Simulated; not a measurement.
# Simulated STM of Rh(531)

What would an STM show on Rh(531) at several biases?

Method: plane-wave DFT, PBE, built-in PAW, in the first sound run; inputs show where later runs differ.

## Step 1: The structure

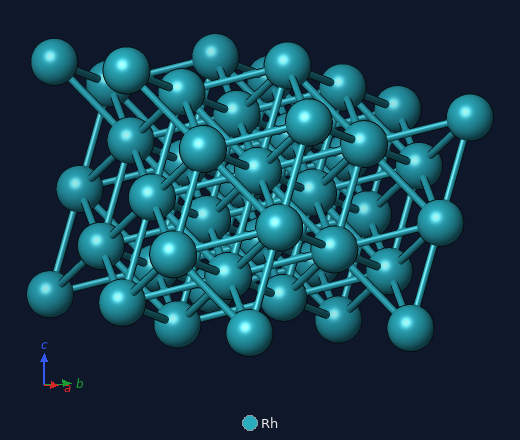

The starting structure, seen from the side, with the c axis up (rhodium blue). 2×2×1 cells are drawn.

The cell holds 11 atoms: 11 Rh. Cell: a = 4.654 Å, b = 4.654 Å, c = 23.423 Å, α = 90.0°, β = 90.0°, γ = 99.6°. Vacuum lies along c.

## Step 2: Relaxation

The structure is relaxed first, because levels and dipoles at a surface follow the positions of the outer atoms.

Input file input.yaml:

```yaml
crystal:
  lattice:
    - [4.65403051, 0.0, 0.0]
    - [-0.77567175, 4.58893597, 0.0]
    - [0.0, 0.0, 23.4231723359]
  atoms:
    - { symbol: Rh, position: [0.77142857, 0.62857143, 0.3628885054] }
    - { symbol: Rh, position: [0.02857143, 0.17142857, 0.3903108043] }
    - { symbol: Rh, position: [0.28571429, 0.71428571, 0.4177331032] }
    - { symbol: Rh, position: [0.54285714, 0.25714286, 0.4451554021] }
    - { symbol: Rh, position: [0.8, 0.8, 0.4725777011] }
    - { symbol: Rh, position: [0.05714286, 0.34285714, 0.5] }
    - { symbol: Rh, position: [0.31428571, 0.88571429, 0.5274222989] }
    - { symbol: Rh, position: [0.57142857, 0.42857143, 0.5548445979] }
    - { symbol: Rh, position: [0.82857143, 0.97142857, 0.5822668968] }
    - { symbol: Rh, position: [0.08571429, 0.51428571, 0.6096891957] }
    - { symbol: Rh, position: [0.34285714, 0.05714286, 0.6371114946] }
kpoints:
  mp_grid: { grid: [6, 6, 1] }
hamiltonian:
  xc: pbe
scf:
  occupations: { method: fermi_dirac, width: 0.1 }
  convergence: { dr2_threshold: 1.0e-08 }
efield:
  axis: 3
  dipole_correction: true
  ramp_position: 0.97
  ramp_width: 0.06
relax:
  f_tol: 0.015
  max_steps: 90
  constraints: [{ sites: [0, 1, 2] }]
output:
  write_potential: true
  write_density: true
  volumetric_format: npy
```

The run is started by

```sh
$ dft run input.yaml --threads 4 --pin off --max-ram 6144MiB --backend cpu --events-out ev --progress --plain --runs-dir out
```

Numbers of over 12 decimals in the logs are rounded to 6 here.

Output:

```text
Engine: dft, aarch64-unknown-linux-gnu
Pseudopotentials: kind: paw
Pseudopotential: Rh, paw, valence charge 17, recommended cutoff 420 eV (normal), Rh.paw
Functional definition: PBE
  parameter kappa = 0.804
  parameter beta = 0.066725
  exchange = pbe_x(kappa = kappa, mu = beta*pi^2/3)
  correlation = pbe_c(beta = beta)
Crystal: 11 atoms, lattice volume = 500.250 Å³
Basis set: ecut = 420 eV, 9759 PW (Γ), exchange–correlation on 64×64×320 points (8 copies of the dense FFT grid, shifted against one another)
Bands: 113, of which v1, the nominal top of the filled ones, is band 94 counted from 1 (93 counted from 0)
Symmetry: 1 space group operations
k-points: 20 of 36 (time reversal used)
Non-local potential: Rh, projectors of the file, l = 0: 3, l = 1: 2, l = 2: 2, l = 3: 1
PAW form: soft (Blöchl's): semilocal exchange-correlation on the pseudo side does not see the compensation charge
PAW one-centre angular grid: Rh, 590 points (default); XC on 64 Gauss nodes
Initial density: superposition of atomic densities (neutral atoms: chi_scale 0, normalization atom), corrected by the library's trained network
Initial wavefunctions: pseudopotential atomic-orbital guess
Functional: x = pbe(κ = 0.804, μ = 0.219515), c = pbe(β = 0.066725)
SCF iter   1: F=—  HF=-70425.183008 eV  |F-HF|=—  |Δ(HF+E_count)|=         —  Δρ=6.39e-3  dr2=2.62e-1  ethr=1.77e-3  p=-0.000 e·Å  D=-1.16e-10 V/Å  ΔV_dip=0.00 eV  dr2_dipole=8.19e-9  V_vac-E_F(+/−)=4.40/4.40 eV  ⟨swp⟩=8.1  Hψ=10197  notcnv=0  defer=27
efield: sawtooth ramp at fractional position 0.9700 (set: `efield.ramp_position`, or a place that a band, a saddle search or an elastic batch's reference lends), width 0.0600; the density the first Hamiltonian is built on has a dipole p = -0.000 e·Å; the dipole correction subtracts the counter field D = -1.16e-10 V/Å, which shifts the + side's vacuum level by +0.00 eV against the − side's; the planar-averaged density in the ramp window peaks in size at 1.4e-5 e/Å³
preconditioner: auto → LDOS  [metal: Δε(μ)=0.017 eV  Ē_g=5.003 eV  σ=0.100 eV  W_gap=0.04  n_scr=104 (ndim 8)  ℏωp=16.5 eV  f_vac=0.620  D(μ)=20.35/eV (n_scr^D=144)  β→1.0]
SCF iter   2: F=—  HF=-70425.177985 eV  |F-HF|=—  |Δ(HF+E_count)|=   5.02e-3  Δρ=2.96e-3  dr2=2.84e-2  ethr=1.40e-4  p=0.000 e·Å  D=1.10e-5 V/Å  ΔV_dip=-0.00 eV  dr2_dipole=1.19e-7  V_vac-E_F(+/−)=4.51/4.52 eV  ⟨swp⟩=2.8  Hψ=3638  notcnv=0  defer=49
SCF iter   3: F=—  HF=-70425.175704 eV  |F-HF|=—  |Δ(HF+E_count)|=   2.28e-3  Δρ=1.18e-3  dr2=1.05e-2  ethr=1.52e-5  p=-0.000 e·Å  D=-2.69e-6 V/Å  ΔV_dip=0.00 eV  dr2_dipole=1.59e-7  V_vac-E_F(+/−)=4.51/4.51 eV  ⟨swp⟩=2.4  Hψ=3937  notcnv=0  defer=49
SCF iter   4: F=—  HF=-70425.174680 eV  |F-HF|=—  |Δ(HF+E_count)|=   1.02e-3  Δρ=5.25e-4  dr2=1.10e-3  ethr=5.59e-6  p=0.000 e·Å  D=2.94e-6 V/Å  ΔV_dip=-0.00 eV  dr2_dipole=1.69e-8  V_vac-E_F(+/−)=4.52/4.52 eV  ⟨swp⟩=2.0  Hψ=3186  notcnv=0  defer=49
SCF iter   5: F=—  HF=-70425.174596 eV  |F-HF|=—  |Δ(HF+E_count)|=   8.46e-5  Δρ=1.29e-4  dr2=1.20e-4  ethr=5.87e-7  p=0.000 e·Å  D=4.71e-7 V/Å  ΔV_dip=-0.00 eV  dr2_dipole=5.59e-9  V_vac-E_F(+/−)=4.52/4.52 eV  ⟨swp⟩=2.0  Hψ=3222  notcnv=0  defer=49
SCF iter   6: F=—  HF=-70425.174647 eV  |F-HF|=—  |Δ(HF+E_count)|=   5.13e-5  Δρ=3.00e-5  dr2=5.79e-6  ethr=6.43e-8  p=0.000 e·Å  D=1.04e-6 V/Å  ΔV_dip=-0.00 eV  dr2_dipole=1.62e-9  V_vac-E_F(+/−)=4.52/4.52 eV  ⟨swp⟩=2.1  Hψ=3716  notcnv=0  defer=49
SCF iter   7: F=—  HF=-70425.175178 eV  |F-HF|=—  |Δ(HF+E_count)|=   5.31e-4  Δρ=8.75e-6  dr2=8.55e-7  ethr=3.09e-9  p=0.000 e·Å  D=2.13e-8 V/Å  ΔV_dip=-0.00 eV  dr2_dipole=7.39e-11  V_vac-E_F(+/−)=4.52/4.52 eV  ⟨swp⟩=2.0  Hψ=3352  notcnv=0  defer=47
SCF iter   8: F=—  HF=-70425.175179 eV  |F-HF|=—  |Δ(HF+E_count)|=   8.02e-7  Δρ=3.23e-6  dr2=7.02e-8  ethr=4.57e-10  p=0.000 e·Å  D=3.16e-7 V/Å  ΔV_dip=-0.00 eV  dr2_dipole=1.72e-10  V_vac-E_F(+/−)=4.51/4.51 eV  ⟨swp⟩=2.1  Hψ=3307  notcnv=0  defer=47
SCF iter   9: F=-70425.175179 eV  HF=-70425.175179 eV  |F-HF|=7.68e-8  |Δ(HF+E_count)|=   2.75e-7  Δρ=1.14e-6  dr2=6.26e-9  ethr=5.35e-12  p=0.000 e·Å  D=1.49e-8 V/Å  ΔV_dip=-0.00 eV  dr2_dipole=7.54e-12  V_vac-E_F(+/−)=4.51/4.51 eV  ⟨swp⟩=10.0  Hψ=16676  notcnv=0
SCF 1 converged in 9 iterations: F = -70425.175179 eV  dr2 = 6.26e-9
  greatest PAW one-centre occupation: 1.000 electrons in one spin orbital (limit 2), on the Rh atom at site 4 (counted from 0), in its partial waves of l = 0
relax step   1: F+E_penalty+E_count = -70425.17517947 eV  Δ(F+E_penalty+E_count) = +0.000e0 eV  max|allowed force component| = 1.011e0 eV/Å  Δτ_max = 0.0000 Å  (9 SCF iters, accepted)
Initial density: handed on by an earlier stage of this run
Initial wavefunctions: those handed on with the density
SCF iter   1: F=—  HF=-70425.418903 eV  |F-HF|=—  |Δ(HF+E_count)|=         —  Δρ=1.73e-2  dr2=6.00e0  ethr=3.10e-3  p=0.000 e·Å  D=9.15e-7 V/Å  ΔV_dip=-0.00 eV  dr2_dipole=1.52e0  V_vac-E_F(+/−)=4.48/4.48 eV  ⟨swp⟩=4.0  Hψ=4798  notcnv=0  defer=48
efield: sawtooth ramp at fractional position 0.9700 (set: `efield.ramp_position`, or a place that a band, a saddle search or an elastic batch's reference lends), width 0.0600; the density the first Hamiltonian is built on has a dipole p = 0.000 e·Å; the dipole correction subtracts the counter field D = 9.15e-7 V/Å, which shifts the + side's vacuum level by -0.00 eV against the − side's; the planar-averaged density in the ramp window peaks in size at 4.2e-6 e/Å³
preconditioner: auto → LDOS  [metal: Δε(μ)=0.019 eV  Ē_g=5.128 eV  σ=0.100 eV  W_gap=0.05  n_scr=104 (ndim 8)  ℏωp=16.5 eV  f_vac=0.626  D(μ)=19.89/eV (n_scr^D=142)  β→1.0]
SCF iter   2: F=—  HF=-70425.294034 eV  |F-HF|=—  |Δ(HF+E_count)|=   1.25e-1  Δρ=5.89e-3  dr2=1.34e-1  ethr=3.10e-3  p=0.001 e·Å  D=2.66e-4 V/Å  ΔV_dip=-0.01 eV  dr2_dipole=5.97e-3  V_vac-E_F(+/−)=4.48/4.48 eV  ⟨swp⟩=2.2  Hψ=2764  notcnv=0  defer=45
SCF iter   3: F=—  HF=-70425.302396 eV  |F-HF|=—  |Δ(HF+E_count)|=   8.36e-3  Δρ=3.08e-3  dr2=4.33e-2  ethr=7.19e-5  p=-0.001 e·Å  D=-2.00e-4 V/Å  ΔV_dip=0.00 eV  dr2_dipole=6.87e-4  V_vac-E_F(+/−)=4.48/4.48 eV  ⟨swp⟩=3.0  Hψ=4916  notcnv=0  defer=45
SCF iter   4: F=—  HF=-70425.294659 eV  |F-HF|=—  |Δ(HF+E_count)|=   7.74e-3  Δρ=7.33e-4  dr2=6.11e-3  ethr=2.31e-5  p=-0.005 e·Å  D=-1.91e-3 V/Å  ΔV_dip=0.04 eV  dr2_dipole=1.25e-5  V_vac-E_F(+/−)=4.52/4.47 eV  ⟨swp⟩=2.0  Hψ=3244  notcnv=0  defer=45
[...]
SCF iter   5: F=—  HF=-70425.314167 eV  |F-HF|=—  |Δ(HF+E_count)|=   8.03e-5  Δρ=7.20e-5  dr2=4.60e-5  ethr=1.58e-7  p=-0.008 e·Å  D=-3.01e-3 V/Å  ΔV_dip=0.07 eV  dr2_dipole=1.11e-7  V_vac-E_F(+/−)=4.54/4.47 eV  ⟨swp⟩=2.0  Hψ=3245  notcnv=0  defer=48
SCF iter   6: F=—  HF=-70425.314175 eV  |F-HF|=—  |Δ(HF+E_count)|=   8.23e-6  Δρ=1.49e-5  dr2=1.31e-6  ethr=2.46e-8  p=-0.008 e·Å  D=-2.97e-3 V/Å  ΔV_dip=0.07 eV  dr2_dipole=7.37e-8  V_vac-E_F(+/−)=4.54/4.47 eV  ⟨swp⟩=2.0  Hψ=3269  notcnv=0  defer=48
SCF iter   7: F=—  HF=-70425.314691 eV  |F-HF|=—  |Δ(HF+E_count)|=   5.16e-4  Δρ=6.02e-6  dr2=2.90e-7  ethr=7.00e-10  p=-0.008 e·Å  D=-2.95e-3 V/Å  ΔV_dip=0.07 eV  dr2_dipole=2.95e-9  V_vac-E_F(+/−)=4.54/4.47 eV  ⟨swp⟩=3.6  Hψ=4984  notcnv=0  defer=48
SCF iter   8: F=—  HF=-70425.314692 eV  |F-HF|=—  |Δ(HF+E_count)|=   7.33e-7  Δρ=2.15e-6  dr2=4.34e-8  ethr=1.55e-10  p=-0.008 e·Å  D=-2.94e-3 V/Å  ΔV_dip=0.07 eV  dr2_dipole=6.59e-12  V_vac-E_F(+/−)=4.54/4.47 eV  ⟨swp⟩=2.0  Hψ=3196  notcnv=0  defer=48
SCF iter   9: F=-70425.314692 eV  HF=-70425.314692 eV  |F-HF|=3.67e-8  |Δ(HF+E_count)|=   2.10e-7  Δρ=8.37e-7  dr2=5.29e-9  ethr=5.35e-12  p=-0.008 e·Å  D=-2.93e-3 V/Å  ΔV_dip=0.07 eV  dr2_dipole=2.20e-11  V_vac-E_F(+/−)=4.54/4.47 eV  ⟨swp⟩=9.8  Hψ=15699  notcnv=0
SCF 3 converged in 9 iterations: F = -70425.314692 eV  dr2 = 5.29e-9
relax step   3: F+E_penalty+E_count = -70425.31469235 eV  Δ(F+E_penalty+E_count) = -1.848e-2 eV  max|allowed force component| = 3.249e-2 eV/Å  Δτ_max = 0.0492 Å  (9 SCF iters, accepted)
SCF iter   1: F=—  HF=-70425.314438 eV  |F-HF|=—  |Δ(HF+E_count)|=         —  Δρ=3.10e-4  dr2=3.33e-4  ethr=1.82e-5  p=-0.008 e·Å  D=-2.93e-3 V/Å  ΔV_dip=0.07 eV  dr2_dipole=3.13e-5  V_vac-E_F(+/−)=4.54/4.47 eV  ⟨swp⟩=2.0  Hψ=3095  notcnv=0  defer=48
efield: sawtooth ramp at fractional position 0.9700 (set: `efield.ramp_position`, or a place that a band, a saddle search or an elastic batch's reference lends), width 0.0600; the density the first Hamiltonian is built on has a dipole p = -0.008 e·Å; the dipole correction subtracts the counter field D = -2.93e-3 V/Å, which shifts the + side's vacuum level by +0.07 eV against the − side's; the planar-averaged density in the ramp window peaks in size at 4.1e-6 e/Å³
preconditioner: auto → LDOS  [metal: Δε(μ)=0.005 eV  Ē_g=5.091 eV  σ=0.100 eV  W_gap=0.01  n_scr=104 (ndim 8)  ℏωp=16.5 eV  f_vac=0.625  D(μ)=19.78/eV (n_scr^D=142)  β→1.0]
SCF iter   2: F=—  HF=-70425.314437 eV  |F-HF|=—  |Δ(HF+E_count)|=   1.89e-6  Δρ=1.37e-4  dr2=5.55e-5  ethr=1.78e-7  p=-0.008 e·Å  D=-2.88e-3 V/Å  ΔV_dip=0.07 eV  dr2_dipole=2.76e-6  V_vac-E_F(+/−)=4.53/4.47 eV  ⟨swp⟩=2.9  Hψ=5500  notcnv=0  defer=48
SCF iter   3: F=—  HF=-70425.314416 eV  |F-HF|=—  |Δ(HF+E_count)|=   2.06e-5  Δρ=4.70e-5  dr2=1.22e-5  ethr=2.97e-8  p=-0.008 e·Å  D=-2.86e-3 V/Å  ΔV_dip=0.07 eV  dr2_dipole=1.07e-6  V_vac-E_F(+/−)=4.53/4.47 eV  ⟨swp⟩=2.1  Hψ=3790  notcnv=0  defer=48
SCF iter   4: F=—  HF=-70425.314944 eV  |F-HF|=—  |Δ(HF+E_count)|=   5.28e-4  Δρ=1.23e-5  dr2=9.70e-7  ethr=6.50e-9  p=-0.008 e·Å  D=-2.86e-3 V/Å  ΔV_dip=0.07 eV  dr2_dipole=3.61e-9  V_vac-E_F(+/−)=4.53/4.47 eV  ⟨swp⟩=2.0  Hψ=3306  notcnv=0  defer=48
SCF iter   5: F=—  HF=-70425.314944 eV  |F-HF|=—  |Δ(HF+E_count)|=   4.99e-7  Δρ=5.37e-6  dr2=3.18e-7  ethr=5.19e-10  p=-0.008 e·Å  D=-2.86e-3 V/Å  ΔV_dip=0.07 eV  dr2_dipole=2.31e-8  V_vac-E_F(+/−)=4.53/4.47 eV  ⟨swp⟩=3.0  Hψ=4406  notcnv=0  defer=48
SCF iter   6: F=—  HF=-70425.314944 eV  |F-HF|=—  |Δ(HF+E_count)|=   3.46e-7  Δρ=1.96e-6  dr2=3.45e-8  ethr=1.70e-10  p=-0.008 e·Å  D=-2.86e-3 V/Å  ΔV_dip=0.07 eV  dr2_dipole=2.52e-9  V_vac-E_F(+/−)=4.53/4.47 eV  ⟨swp⟩=1.9  Hψ=3111  notcnv=0  defer=48
SCF iter   7: F=-70425.314945 eV  HF=-70425.314945 eV  |F-HF|=2.62e-8  |Δ(HF+E_count)|=   1.06e-7  Δρ=5.45e-7  dr2=1.76e-9  ethr=5.35e-12  p=-0.008 e·Å  D=-2.86e-3 V/Å  ΔV_dip=0.07 eV  dr2_dipole=3.61e-11  V_vac-E_F(+/−)=4.53/4.47 eV  ⟨swp⟩=9.2  Hψ=15342  notcnv=0
SCF 4 converged in 7 iterations: F = -70425.314945 eV  dr2 = 1.76e-9
relax step   4: F+E_penalty+E_count = -70425.31494454 eV  Δ(F+E_penalty+E_count) = -2.522e-4 eV  max|allowed force component| = 1.104e-2 eV/Å  Δτ_max = 0.0038 Å  (7 SCF iters, accepted)
NSCF: frozen V_eff on 20 k-points
the band table was solved once a step of the walk had ended and its energy, with any forces and stress, was formed, with the checks that follow a solve (11900 applications of the Hamiltonian). They found nothing against the state; the energy, forces and stress were not computed again (output.eigenvalues in the input reference)
SCF converged after 7 iterations
Free energy (F): -70425.314945 eV
Harris-Foulkes:  -70425.314945 eV  (|F-HF|=2.62e-8)
Internal energy: -70424.658752 eV  (E = F + TS)
E sigma→0 (E₀):  -70424.986848 eV
Entropy (-TS):   -0.656193 eV (-59.654 meV/atom)
Fermi energy:    3.611455 eV
Dipole field:    D = -0.002861 V/Å  (p = -0.007911 e·Å, saw-weighted, corrected)
Work function:   Φ+ = 4.5339 eV   Φ− = 4.4668 eV
Levels:          The Fermi level and band energies are counted from a zero that moves with the ramp; work functions are not
--- Per-component energies (eV) ---
  E_band       = -4384.163782
  E_kinetic    = 6297.029218
  E_local      = -301299.158417  (includes V_loc(G=0)·N_el)
  E_nonlocal   = 3915.172181
  E_hartree    = 146371.265245
  E_xc         = -2430.089363
  E_vxc        = -3049.104812  (∫ρ·V_xc dr)
  E_paw        = -39461.454490  (= ΣΔE_a)
  E_vpaw       = -2990.615037  (= ΣTr[D̂ρ^β])
  E_aug_tail   = 0.009424  (compensation charges beyond the density's cutoff)
  E_efield     = 0.000011  (sawtooth field / dipole correction)
  E_vefield    = -0.023413  (∫n·V_field dr)
  E_ewald      = 116182.567438
  E_smearing   = -0.656193  (= −TS)
  E_closure    = -0.000000  (closes the sum)
  Σ components = -70425.314945   (vs F -70425.314945, Δ=0.00e0)
--- Forces (eV/Å), atoms counted from 1 ---
  atom   1  Rh     0.11588304     0.09252123     0.60625089
  atom   2  Rh    -0.06104348     0.00658281    -0.08857144
  atom   3  Rh    -0.05307948    -0.10103105    -0.51748484
  atom   4  Rh    -0.00056564     0.00071274    -0.01104477
  atom   5  Rh    -0.00080248     0.00208357     0.00272274
  atom   6  Rh     0.00008800     0.00105199     0.00962656
  atom   7  Rh     0.00043975    -0.00232389    -0.00004172
  atom   8  Rh    -0.00152286     0.00196733     0.00706727
  atom   9  Rh     0.00305796    -0.00208747    -0.00635066
  atom  10  Rh     0.00130179    -0.00695478    -0.00006514
  atom  11  Rh    -0.00376439     0.00747826    -0.00210757
  max |Σ_I F_I| component: 7.78e-6 eV/Å
--- Band table (eV; the first three rows and the last of 20) ---
  k-point 0: bands = [... 90 lower, 3.1868, 3.2417, 3.3268, 3.5045, 3.6268, 3.7800, 3.8794, 3.9645, ... 15 higher]
  k-point 1: bands = [... 90 lower, 3.1029, 3.3008, 3.4653, 3.5166, 3.7161, 3.8314, 3.8453, 3.9853, ... 15 higher]
  k-point 2: bands = [... 90 lower, 3.1900, 3.3435, 3.4774, 3.6179, 3.7414, 3.7934, 3.8541, 3.9859, ... 15 higher]
  k-point 19: bands = [... 90 lower, 3.6817, 3.7651, 3.8745, 3.9325, 3.9462, 3.9717, 4.0455, 4.1195, ... 15 higher]
--- Relaxed structure (4 steps of the walk, 4 accepted, 0 SCFs on fresh bases) ---
  F+E_penalty+E_count = -70425.31494454 eV   max|allowed force component| = 1.104e-2 eV/Å
  atoms:
    - { symbol: Rh, position: [0.771429, 0.62857143, 0.362889] }
    - { symbol: Rh, position: [0.02857143, 0.17142857, 0.3903108043] }
    - { symbol: Rh, position: [0.28571429, 0.714286, 0.417733] }
    - { symbol: Rh, position: [0.541504, 0.250545, 0.441136] }
    - { symbol: Rh, position: [0.798568, 0.794987, 0.469352] }
    - { symbol: Rh, position: [0.057323, 0.340837, 0.498397] }
    - { symbol: Rh, position: [0.317334, 0.888765, 0.526481] }
    - { symbol: Rh, position: [0.575789, 0.434666, 0.554709] }
    - { symbol: Rh, position: [0.829217, 0.969818, 0.581266] }
    - { symbol: Rh, position: [0.089435, 0.513474, 0.606218] }
    - { symbol: Rh, position: [0.341811, 0.055218, 0.630940] }
```

Run time: 2.4 min. Hardware: 4 threads of Arm Neoverse V1, shared host; peak memory 1.7 GiB.

Relaxation path:

| step | energy less that of the first step (eV) | largest force component (eV/Å) |
| --- | --- | --- |
| 1 | 0.0000 | 1.0115 |
| 2 | -0.1210 | 0.6014 |
| 3 | -0.1395 | 0.0325 |
| 4 | -0.1398 | 0.0110 |

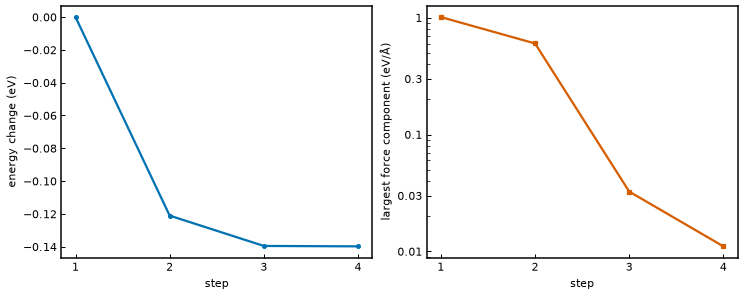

Energy and largest force along the relaxation.

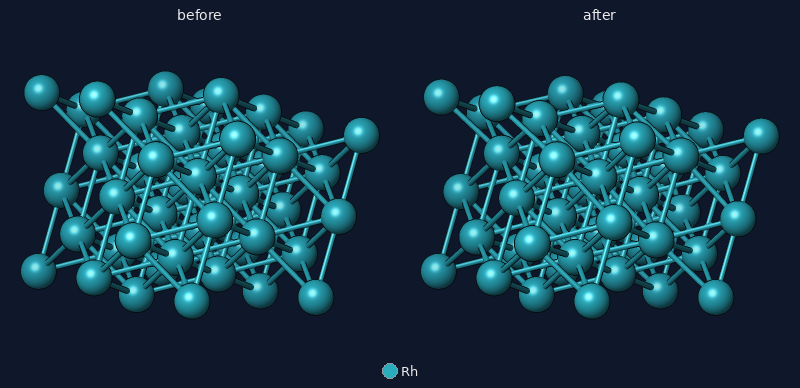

Before and after, at one scale.

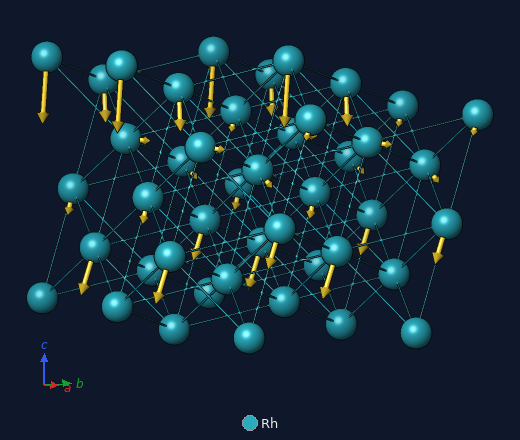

Displacements in the relaxation, exaggerated; the longest in the cell stands for 0.14 Å. 2×2×1 cells are drawn.

The atoms that moved most (Å):

| atom | dx | dy | dz | length |
| --- | --- | --- | --- | --- |
| Rh11 | -0.003 | -0.009 | -0.145 | 0.145 |
| Rh4 | -0.001 | -0.030 | -0.094 | 0.099 |
| Rh10 | 0.018 | -0.004 | -0.081 | 0.083 |
| Rh5 | -0.003 | -0.023 | -0.076 | 0.079 |
| Rh6 | 0.002 | -0.009 | -0.038 | 0.039 |
| Rh8 | 0.016 | 0.028 | -0.003 | 0.032 |
| Rh7 | 0.012 | 0.014 | -0.022 | 0.029 |
| Rh9 | 0.004 | -0.007 | -0.023 | 0.025 |

Numbers from this step:

```yaml
energy_at_zero_smearing: -70424.9868 eV
work_function_upper_face: 4.534 eV
work_function_lower_face: 4.467 eV
dipole_along_the_normal: -0.007911 e·Å
step_between_the_vacuum_levels: 0.06703 eV
```

The relaxation took 4 steps and lowered the energy by 0.14 eV; the largest force on the free atoms ends at 0.011 eV/Å.

The work function of the upper face is 4.53 eV.

[end of part 1 of 3]

[Logs are printed without paths, hosts, clocks, repeated set-up lines and the standing remarks that a program may print on its own settings, such as how far it seeks lower states.]

[Hosts, paths, dates, database ids (printed as entryN), source tags and the programs' standing remarks are cut or masked in the printed files.]
